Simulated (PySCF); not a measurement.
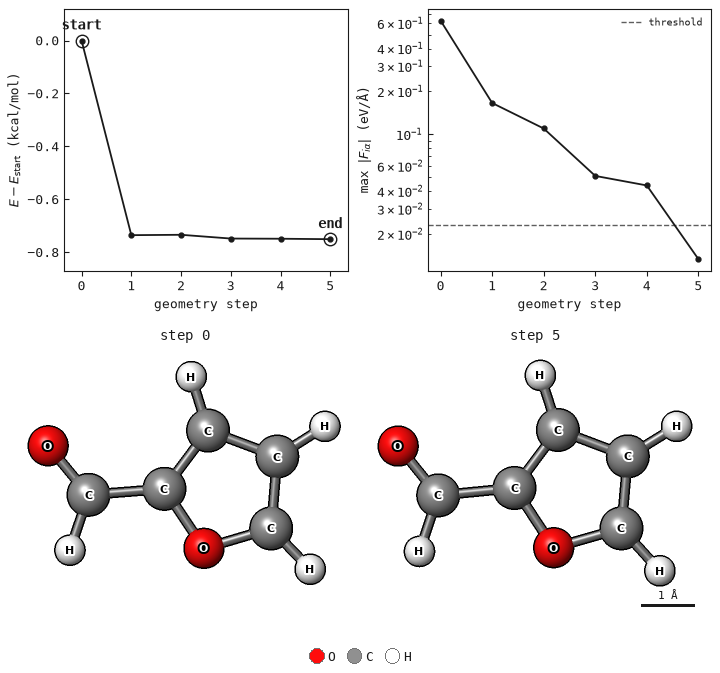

First and last geometry of a relaxation of C5H4O2, with the history of the run. A ball-and-stick model, seen face on.

The start comes from GFN2-xTB.

Level of theory: PBE0-D3(BJ)/def2-SVP geometry optimisation, gas phase in PySCF 2.14.0, density-fitted response routines. 

Q: What do the curves and the structures tell?

A: It converged. The largest move after the best rigid fit is that of an H atom, 0.031 Å. By element the largest moves are H 0.031 Å, C 0.017 Å, O 0.013 Å. Some distances before and after: C–H 1.070 → 1.088 Å, C–C 1.405 → 1.420 Å, C–H 1.107 → 1.119 Å, C–C 1.447 → 1.456 Å. Over 5 geometry steps the energy falls by 0.75 kcal/mol. Largest force component: 0.63 eV/Å at the start, 0.013 eV/Å at the end.

```
step  E − E(0), kcal/mol  largest force component, eV/Å
   0                0.00                         0.6269
   1               -0.74                         0.1660
   2               -0.73                         0.1100
   3               -0.75                         0.0512
   4               -0.75                         0.0439
   5               -0.75                         0.0134
```

The PBE0-D3(BJ)/def2-SVP geometry optimisation behind this (11 atoms in its input) took 25 s on one thread (processor not recorded).
